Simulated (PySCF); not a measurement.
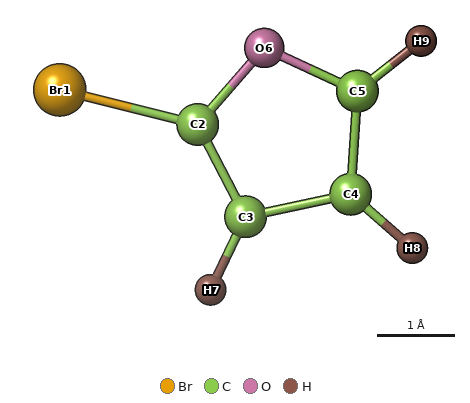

Figure 1. The structure as given in the input (ball-and-stick view, seen on its broad side; atoms are numbered from 1 in the order of the input).

**Excited-state calculation of C4H3BrO**

- system: C4H3BrO (2-bromofuran), SMILES Brc1ccco1
- method: TDDFT PBE0/3-21G, vertical, IEF-PCM acetonitrile (non-equilibrium linear response), core orbitals frozen in the response (PySCF 2.14.0)

The geometry comes from this level: GFN2-xTB. It belongs to a series of runs on one base structure; here: solvent acetonitrile; PBE0/3-21G; 6 states; grid level 4.

### Input file
```
{"job": {"kind": "uv", "xc": "PBE0", "basis": "3-21G", "solvent": "acetonitrile", "nstates": 6, "ntriplets": 2, "tda": false, "grid": 4}, "charge": 0, "multiplicity": 1}
Br     2.956819    -0.303148     0.349620
C      1.110057    -0.146355     0.134898
C      0.330144     0.934769    -0.141396
C     -0.993428     0.430144    -0.181251
C     -0.902371    -0.902860     0.072459
O      0.379759    -1.262844     0.266627
H      0.657208     1.941888    -0.293376
H     -1.884331     0.990830    -0.372892
H     -1.640295    -1.676430     0.140130
```

The first line tells a small driver script what to run in PySCF; the rest is the geometry in Å.

Run as:
```bash
OMP_NUM_THREADS=1 python <driver script> task.json out
```

### Log
```
coarse grid: 40648 points
cycle   1  E = -2789.3245769928  dE = -1.460e+00  |g| = 4.329e-01  |ddm| = 3.620e+00
cycle   2  E = -2789.2909482637  dE =  3.363e-02  |g| = 5.982e-01  |ddm| = 1.085e+00
cycle   3  E = -2789.3697366102  dE = -7.879e-02  |g| = 4.028e-02  |ddm| = 5.644e-01
cycle   4  E = -2789.3699764977  dE = -2.399e-04  |g| = 2.901e-02  |ddm| = 7.639e-02
cycle   5  E = -2789.3701818367  dE = -2.053e-04  |g| = 5.697e-03  |ddm| = 3.193e-02
cycle   6  E = -2789.3701892538  dE = -7.417e-06  |g| = 9.237e-04  |ddm| = 6.719e-03
final grid: 220008 points
cycle   7  E = -2789.3701674910  dE =  2.522e-07  |g| = 1.445e-03  |ddm| = 2.454e-03
cycle   8  E = -2789.3701666453  dE =  8.457e-07  |g| = 2.434e-03  |ddm| = 3.798e-03
cycle   9  E = -2789.3701679684  dE = -1.323e-06  |g| = 9.452e-05  |ddm| = 2.373e-03
cycle  10  E = -2789.3701679703  dE = -1.913e-09  |g| = 1.675e-05  |ddm| = 1.001e-04
cycle  11  E = -2789.3701679704  dE = -5.230e-11  |g| = 3.597e-06  |ddm| = 2.198e-05
```

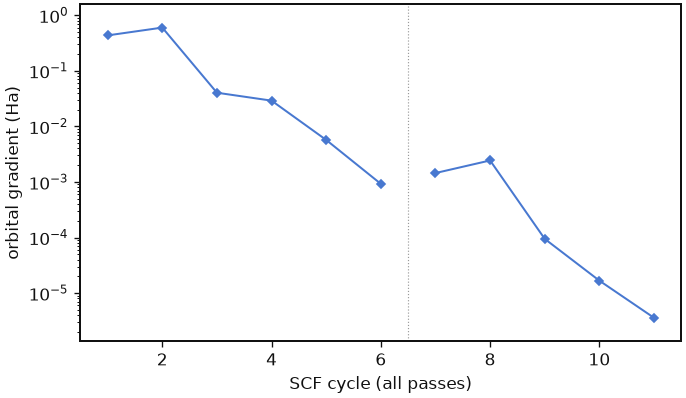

Figure 2. Convergence of the self-consistent field: orbital gradient against the SCF cycle. The dotted line marks the change from a coarse to the final integration grid. The first 6 cycles use a coarse grid, the final grid takes over at cycle 7, and the field converges after 11 cycles in all.

```
converged SCF energy = -2789.3701679704

Static polarisability (au): isotropic 56.004, principal 17.677 56.608 93.726

Singlet excitations
state   eV       nm        f      main configurations
  1   5.7228    216.6   0.00341   H->L+1 0.99
  2   6.3555    195.1   0.29503   H->L 0.98
  3   7.2696    170.6   0.00299   H->L+2 0.54, H-1->L 0.45
  4   7.4806    165.7   0.00623   H-2->L+1 0.99
  5   7.6002    163.1   0.00036   H-1->L+1 0.96
  6   7.6407    162.3   0.00008   H-2->L 0.95

Triplet excitations (Tamm-Dancoff, eV): 4.2011 5.0441
```

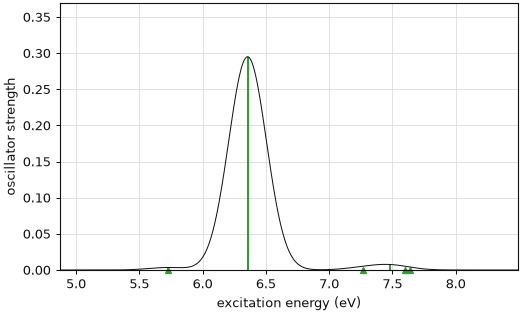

Figure 3. Computed excitations as sticks (degenerate states added up, dark ones marked on the axis), with a Gaussian envelope of 0.35 eV full width at half maximum, scaled to the tallest. Of the 6 states the lowest lies at 5.72 eV (f = 0.003); the strongest line is at 6.36 eV, or 195 nm (f = 0.295).

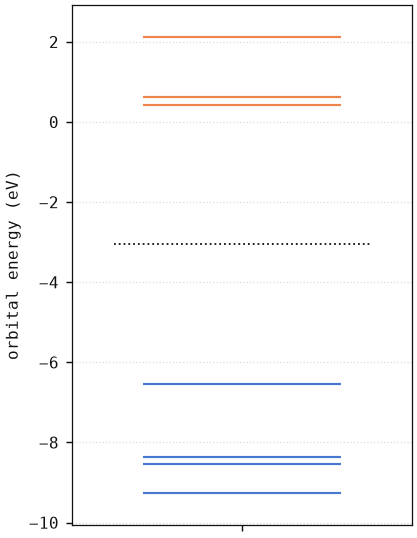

Figure 4. Orbital energies near the frontier; the dotted line parts filled from empty levels, and levels within 0.02 eV of each other stand side by side. Highest filled −6.53 eV, lowest empty 0.42 eV, 6.95 eV apart.

### Key numbers

| quantity | value |
| --- | --- |
| outcome | converged |
| total energy | −2789.370168 hartree |
| HOMO | −6.53 eV |
| LUMO | 0.42 eV |
| dipole moment | 1.88 D |
| mean polarisability | 56.00 a.u. |
| lowest singlet excitation | 5.72 eV |
| hardware | 1 CPU thread, shared host |
| wall time | 13 s |
| peak memory | 0.56 GiB |

Settings chosen away from the usual ones: solvent acetonitrile; PBE0/3-21G; 6 states; grid level 4. Spin–orbit coupling is left out, which matters for the heavy atoms.

Hardware: one thread of Arm Neoverse N1. The machine was shared with other jobs.
